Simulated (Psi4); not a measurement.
BH3Cl (charge −1): single-point calculation (part 1 of 2)

BH3Cl, charge −1, SMILES [BH3-]Cl, computed with BCCD/DZP, RHF (Psi4 1.11).

The geometry comes from this level: GFN2-xTB.

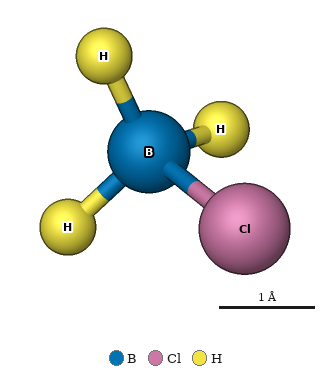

*The structure as given in the input (ball-and-stick view, seen at a tilt).*

Bond lengths as drawn: B–Cl 1.87 Å and B–H 1.21 Å.

## Input file (input.in)
```
memory 1.6 GB

molecule {
  -1 1
  B
  Cl 1 r2
  H 1 r3 2 a3
  H 1 r4 3 a4 2 d4
  H 1 r5 4 a5 3 d5

  r2 = 1.872889
  r3 = 1.207825
  a3 = 106.74459
  r4 = 1.207774
  a4 = 111.97418
  d4 = 116.451
  r5 = 1.207873
  a5 = 112.07868
  d5 = -127.05331
  units angstrom
}

set globals {
  scf_type      pk
  freeze_core   true
  guess         core
  r_convergence 1e-08
  puream        false
  maxiter       60
}

e = energy('bccd/DZP')
```

Hardware: 1 thread of Intel Xeon (Sapphire Rapids), 16 GiB of memory available, shared host.

Launched with:
```bash
psi4 -i input.in -o input.out -n 1
```

## Output
```
Psi4 1.11 release

   => Loading Basis Set <=

    Name: DZP
    Role: ORBITAL
    Keyword: BASIS

         ---------------------------------------------------------
                                   SCF
                              RHF Reference
                        1 Threads,   1525 MiB Core
         ---------------------------------------------------------

  ==> Geometry <==

    Molecular point group: c1
    Full point group: C1

    Geometry (in Angstrom), charge = -1, multiplicity = 1:

       Center              X                  Y                   Z               Mass
    ------------   -----------------  -----------------  -----------------  -----------------
         B            0.000040707401     0.000002854445    -1.315093374735    11.009305360000
         CL           0.000040707401     0.000002854445     0.557795625265    34.968852682000
         H            0.000040707401     1.156614345678    -1.663074823914     1.007825032230
         H           -1.002741739825    -0.576505447095    -1.662632691746     1.007825032230
         H            1.000843913145    -0.580239121701    -1.662468354576     1.007825032230

  Running in c1 symmetry.

  Rotational constants: A =      4.16713  B =      0.41831  C =      0.41826 [cm^-1]
  Rotational constants: A = 124927.40549  B =  12540.64855  C =  12539.01618 [MHz]
  Nuclear repulsion =   42.159754425090817

  Charge       = -1
  Multiplicity = 1
  Electrons    = 26
  Nalpha       = 13
  Nbeta        = 13

  ==> Algorithm <==

  SCF Algorithm Type is PK.
  DIIS enabled.
  MOM disabled.
  Fractional occupation disabled.
  Guess Type is CORE.
  Energy threshold   = 1.00e-08
  Density threshold  = 1.00e-08
  Integral threshold = 1.00e-12

  ==> Primary Basis <==

  Basis Set: DZP
    Blend: DZP
    Number of shells: 27
    Number of basis functions: 55
    Number of Cartesian functions: 55
    Spherical Harmonics?: false
    Max angular momentum: 2

  ==> Integral Setup <==

  Using in-core PK algorithm.
   Calculation information:
      Number of atoms:                   5
      Number of AO shells:              27
      Number of primitives:             51
      Number of atomic orbitals:        55
      Number of basis functions:        55

      Integral cutoff                 1.00e-12
      Number of threads:                 1

  Performing in-core PK
  Using 2373140 doubles for integral storage.
  We computed 69153 shell quartets total.
  Whereas there are 71631 unique shell quartets.

  ==> DiskJK: Disk-Based J/K Matrices <==

    J tasked:                  Yes
    K tasked:                  Yes
    wK tasked:                  No
    Memory [MiB]:             1144
    Schwarz Cutoff:          1E-12

  Minimum eigenvalue in the overlap matrix is 4.0266431175E-03.
  Reciprocal condition number of the overlap matrix is 7.3325651448E-04.
    Using symmetric orthogonalization.

  ==> Pre-Iterations <==

  SCF Guess: Core (One-Electron) Hamiltonian.

   -------------------------------------------------------
    Irrep   Nso     Nmo     Nalpha   Nbeta   Ndocc  Nsocc
   -------------------------------------------------------
     A         55      55      13      13      13       0
   -------------------------------------------------------
    Total      55      55      13      13      13       0
   -------------------------------------------------------

  ==> Iterations <==

                        Total Energy        Delta E     RMS |[F,P]|

   @RHF iter   1:  -424.53417048610038   -4.24534e+02   2.95214e-01 ADIIS
   @RHF iter   2:  -359.82210061294307    6.47121e+01   1.50071e-01 ADIIS
   @RHF iter   3:  -481.02399126137414   -1.21202e+02   3.58809e-02 ADIIS/DIIS
   @RHF iter   4:  -475.76741895712405    5.25657e+00   8.31684e-02 ADIIS/DIIS
   @RHF iter   5:  -485.68460876069742   -9.91719e+00   1.29585e-02 ADIIS/DIIS
   @RHF iter   6:  -485.90503392738322   -2.20425e-01   4.17758e-03 ADIIS/DIIS
   @RHF iter   7:  -485.93782479942320   -3.27909e-02   9.39248e-04 ADIIS/DIIS
   @RHF iter   8:  -485.93973135294681   -1.90655e-03   2.40274e-04 ADIIS/DIIS
   @RHF iter   9:  -485.93986915975472   -1.37807e-04   5.63115e-05 DIIS
   @RHF iter  10:  -485.93988265736988   -1.34976e-05   1.15320e-05 DIIS
   @RHF iter  11:  -485.93988320739948   -5.50030e-07   2.53271e-06 DIIS
   @RHF iter  12:  -485.93988323694782   -2.95483e-08   5.13180e-07 DIIS
   @RHF iter  13:  -485.93988323765495   -7.07132e-10   5.09408e-08 DIIS
   @RHF iter  14:  -485.93988323766212   -7.16227e-12   7.12467e-09 DIIS
  Energy and wave function converged.

  ==> Post-Iterations <==

    Orbital Energies [Eh]
    ---------------------

    Doubly Occupied:

       1A   -104.557600     2A    -10.281298     3A     -7.747345
       4A     -7.745661     5A     -7.745661     6A     -7.350039
       7A     -0.826497     8A     -0.464227     9A     -0.267443
      10A     -0.267247    11A     -0.242503    12A     -0.166688
      13A     -0.166554

    Virtual:

      14A      0.371875    15A      0.413048    16A      0.413074
      17A      0.630472    18A      0.683612    19A      0.687205
      20A      0.687628    21A      0.702126    22A      1.077996
      23A      1.173086    24A      1.173121    25A      1.219547
      26A      1.331460    27A      1.331564    28A      1.415370
      29A      1.415380    30A      1.522795    31A      1.523397
      32A      1.555334    33A      1.742673    34A      1.874625
      35A      1.875038    36A      2.294349    37A      2.295498
      38A      2.368808    39A      2.403631    40A      2.676405
      41A      2.677298    42A      2.800271    43A      3.019174
      44A      3.020171    45A      3.465480    46A      3.681332
      47A      3.681999    48A      4.360233    49A      5.159801
      50A      6.811333    51A      6.811367    52A      6.911756
      53A     15.119976    54A     21.009637    55A    229.672981

    Final Occupation by Irrep:
              A
    DOCC [    13 ]
    NA   [    13 ]
    NB   [    13 ]

  @RHF Final Energy:  -485.93988323766212

   => Energetics <=

    Nuclear Repulsion Energy =             42.1597544250908172
    One-Electron Energy =                -760.5417553371526083
    Two-Electron Energy =                 232.4421176743996966
    Total Energy =                       -485.9398832376621158

Computation Completed

Properties will be evaluated at   0.000000,   0.000000,   0.000000 [a0]

Properties computed using the SCF density matrix

 Multipole Moments:

 ------------------------------------------------------------------------------------
     Multipole            Electronic (a.u.)      Nuclear  (a.u.)        Total (a.u.)
 ------------------------------------------------------------------------------------

 L = 1.  Multiply by 2.5417464519 to convert [e a0] to [Debye]
 Dipole X            :          0.0022189           -0.0018171            0.0004018
 Dipole Y            :          0.0001733           -0.0001274            0.0000459
 Dipole Z            :          5.0197996           -3.9327414            1.0870582
 Magnitude           :                                                    1.0870583

 ------------------------------------------------------------------------------------

	total time  =          1 seconds =       0.02 minutes
 MINTS: Wrapper to libmints.

   Calculation information:
      Number of threads:                 1
      Number of atoms:                   5
      Number of AO shells:              27
      Number of SO shells:              27
      Number of primitives:             51
      Number of atomic orbitals:        55
      Number of basis functions:        55

      Number of irreps:                  1
      Integral cutoff                 1.00e-12
      Number of functions per irrep: [  55 ]

 OEINTS: Overlap, kinetic, potential, dipole, and quadrupole integrals
         stored in file 35.

      Computing two-electron integrals...done
      Computed 810411 non-zero two-electron integrals.
        Stored in file 33.

	Wfn Parameters:
	--------------------
	Wavefunction         = BCCD
	Number of irreps     = 1
	Number of MOs        = 55
	Number of active MOs = 49
	AO-Basis             = NONE
	Semicanonical        = false
	Reference            = RHF
	Print Level          = 1

	IRREP	# MOs	# FZDC	# DOCC	# SOCC	# VIRT	# FZVR
	-----	-----	------	------	------	------	------
	 A	   55	    6	    7	    0	    42	    0
	Transforming integrals...
	IWL integrals will be retained.
	(OO|OO)...
	Presorting SO-basis two-electron integrals.
	Sorting File: SO Ints (nn|nn) nbuckets = 1
	Constructing frozen core operators
	Starting first half-transformation.
	Sorting half-transformed integrals.
	First half integral transformation complete.
	Starting second half-transformation.
	Two-electron integral transformation complete.
	(OO|OV)...
	Starting second half-transformation.
	Two-electron integral transformation complete.
	(OO|VV)...
	Starting second half-transformation.
	Two-electron integral transformation complete.
	(OV|OO)...
	Starting first half-transformation.
	Sorting half-transformed integrals.
	First half integral transformation complete.
	Starting second half-transformation.
	Two-electron integral transformation complete.
	(OV|OV)...
	Starting second half-transformation.
	Two-electron integral transformation complete.
	(OV|VV)...
	Starting second half-transformation.
	Two-electron integral transformation complete.
	(VV|OO)...
	Starting first half-transformation.
	Sorting half-transformed integrals.
	First half integral transformation complete.
	Starting second half-transformation.
	Two-electron integral transformation complete.
	(VV|OV)...
	Starting second half-transformation.
	Two-electron integral transformation complete.
	(VV|VV)...
	Starting second half-transformation.
	Two-electron integral transformation complete.
	Frozen core energy     =   -493.74824998109784

	Size of irrep 0 of <ab|cd> integrals:      3.112 (MW) /     24.894 (MB)
	Total:                                     3.112 (MW) /     24.894 (MB)

	Size of irrep 0 of <ia|bc> integrals:      0.519 (MW) /      4.149 (MB)
	Total:                                     0.519 (MW) /      4.149 (MB)

	Size of irrep 0 of tijab amplitudes:       0.086 (MW) /      0.691 (MB)
	Total:                                     0.086 (MW) /      0.691 (MB)

	Nuclear Rep. energy          =     42.15975442509082
	SCF energy                   =   -485.93988323766212
	One-electron energy          =    -63.90046017356571
	Two-electron energy          =     29.54907249191150
	Reference energy             =   -485.93988323766121

	total time  =          1 seconds =       0.02 minutes
            **************************
            *                        *
            *        CCENERGY        *
            *                        *
            **************************

    Nuclear Rep. energy (wfn)     =   42.159754425090817
    SCF energy          (wfn)     = -485.939883237662116
    Reference energy    (file100) = -485.939883237661206

    Input parameters:
    -----------------
    Wave function   =     BCCD
    Reference wfn   =     RHF
    Brueckner       =     Yes
    Brueckner conv. =     5.0e-05
    Memory (Mbytes) =     1600.0
    Maxiter         =     60
    R_Convergence   =     1.0e-08
    E_Convergence   =     1.0e-06
    Restart         =     Yes
    DIIS            =     Yes
    AO Basis        =     NONE
    ABCD            =     NEW
    Cache Level     =     2
    Cache Type      =     LOW
    Print Level     =     1
    Num. of threads =     1
    # Amps to Print =     10
    Print MP2 Amps? =     No
    Analyze T2 Amps =     No
    Print Pair Ener =     No
    Local CC        =     No
    SCS-MP2         =     False
    SCSN-MP2        =     False
    SCS-CCSD        =     False

MP2 correlation energy -0.2455911244988703
                Solving CC Amplitude Equations
                ------------------------------
  Iter             Energy              RMS        T1Diag      D1Diag    New D1Diag    D2Diag
  ----     ---------------------    ---------   ----------  ----------  ----------   --------
     0        -0.245591124498870    0.000e+00    0.000000    0.000000    0.000000    0.110821
     1        -0.268900890853538    4.666e-02    0.005477    0.012246    0.012246    0.121262
     2        -0.276298754447278    1.416e-02    0.006877    0.015801    0.015801    0.128370
     3        -0.276630895851865    2.999e-03    0.007354    0.017425    0.017425    0.129253
     4        -0.276637155373355    9.009e-04    0.007470    0.017862    0.017862    0.129424
     5        -0.276635038019113    2.295e-04    0.007506    0.018023    0.018023    0.129425
     6        -0.276633915239528    6.329e-05    0.007514    0.018064    0.018064    0.129420
     7        -0.276634412332902    1.615e-05    0.007516    0.018073    0.018073    0.129420
     8        -0.276634544185055    4.100e-06    0.007516    0.018075    0.018075    0.129420
     9        -0.276634484290483    1.139e-06    0.007516    0.018076    0.018076    0.129420
    10        -0.276634486075146    3.182e-07    0.007516    0.018076    0.018076    0.129420
    11        -0.276634489076907    6.470e-08    0.007516    0.018076    0.018076    0.129420
    12        -0.276634491330926    1.792e-08    0.007516    0.018076    0.018076    0.129420
    13        -0.276634491652964    5.187e-09    0.007516    0.018076    0.018076    0.129420

    Iterations converged.

    Largest TIA Amplitudes:
              4   3        -0.0108510165
              4   0        -0.0090229665
              3   5         0.0073183176
              2   6         0.0073095304
              5  10        -0.0072802853
              6   9        -0.0072755160
              4  19        -0.0070169469
              3   2        -0.0056344958
              2   1        -0.0056275291
              1   4         0.0045747480

    Largest TIjAb Amplitudes:
      4   4   3   3        -0.0413682521
      3   3   5   5        -0.0305714565
      2   2   6   6        -0.0301168735
      1   1   4   4        -0.0275867740
      3   6   5   5        -0.0240424252
      6   3   5   5        -0.0240424252
      6   6   5   5        -0.0240279973
      2   5   6   6        -0.0236426572
      5   2   6   6        -0.0236426572
      5   5   6   6        -0.0236125484

    SCF energy       (wfn)                    = -485.939883237662116
    Reference energy (file100)                = -485.939883237661206

    Opposite-spin MP2 correlation energy      =   -0.192966093031601
    Same-spin MP2 correlation energy          =   -0.052625031467269
    Singles MP2 correlation energy            =   -0.000000000000000
    MP2 correlation energy                    =   -0.245591124498870
      * MP2 total energy                      = -486.185474362160051

    Opposite-spin CCSD correlation energy     =   -0.225201720717591
    Same-spin CCSD correlation energy         =   -0.051432770935373
    Singles CCSD correlation energy           =    0.000000000000000
    CCSD correlation energy                   =   -0.276634491652964
      * CCSD total energy                     = -486.216517729314148

    Rotating orbitals.  Maximum T1 =  0.010851016546
Brueckner convergence check: False

	Wfn Parameters:
	--------------------
	Wavefunction         = BCCD
	Number of irreps     = 1
	Number of MOs        = 55
	Number of active MOs = 49
	AO-Basis             = NONE
	Semicanonical        = false
	Reference            = RHF
	Print Level          = 1

	IRREP	# MOs	# FZDC	# DOCC	# SOCC	# VIRT	# FZVR
	-----	-----	------	------	------	------	------
	 A	   55	    6	    7	    0	    42	    0
	Transforming integrals...
	IWL integrals will be retained.
	(OO|OO)...
	Presorting SO-basis two-electron integrals.
	Sorting File: SO Ints (nn|nn) nbuckets = 1
	Constructing frozen core operators
	Starting first half-transformation.
	Sorting half-transformed integrals.
	First half integral transformation complete.
	Starting second half-transformation.
	Two-electron integral transformation complete.
	(OO|OV)...
	Starting second half-transformation.
	Two-electron integral transformation complete.
	(OO|VV)...
	Starting second half-transformation.
	Two-electron integral transformation complete.
	(OV|OO)...
	Starting first half-transformation.
	Sorting half-transformed integrals.
	First half integral transformation complete.
	Starting second half-transformation.
	Two-electron integral transformation complete.
	(OV|OV)...
	Starting second half-transformation.
	Two-electron integral transformation complete.
	(OV|VV)...
	Starting second half-transformation.
	Two-electron integral transformation complete.
	(VV|OO)...
	Starting first half-transformation.
	Sorting half-transformed integrals.
	First half integral transformation complete.
	Starting second half-transformation.
	Two-electron integral transformation complete.
	(VV|OV)...
	Starting second half-transformation.
	Two-electron integral transformation complete.
	(VV|VV)...
	Starting second half-transformation.
	Two-electron integral transformation complete.
	Frozen core energy     =   -493.74824998109784

	Size of irrep 0 of <ab|cd> integrals:      3.112 (MW) /     24.894 (MB)
	Total:                                     3.112 (MW) /     24.894 (MB)

	Size of irrep 0 of <ia|bc> integrals:      0.519 (MW) /      4.149 (MB)
	Total:                                     0.519 (MW) /      4.149 (MB)

	Size of irrep 0 of tijab amplitudes:       0.086 (MW) /      0.691 (MB)
	Total:                                     0.086 (MW) /      0.691 (MB)

	Nuclear Rep. energy          =     42.15975442509082
	SCF energy                   =   -485.93988323766212
	One-electron energy          =    -63.99720893064291
	Two-electron energy          =     29.64760090324909
	Reference energy             =   -485.93810358340085
```

The Psi4 run behind this (5 atoms in its input) took 20 s on one thread of Intel Xeon Platinum 8488C (Sapphire Rapids). The machine was shared with other jobs, which can slow a run.
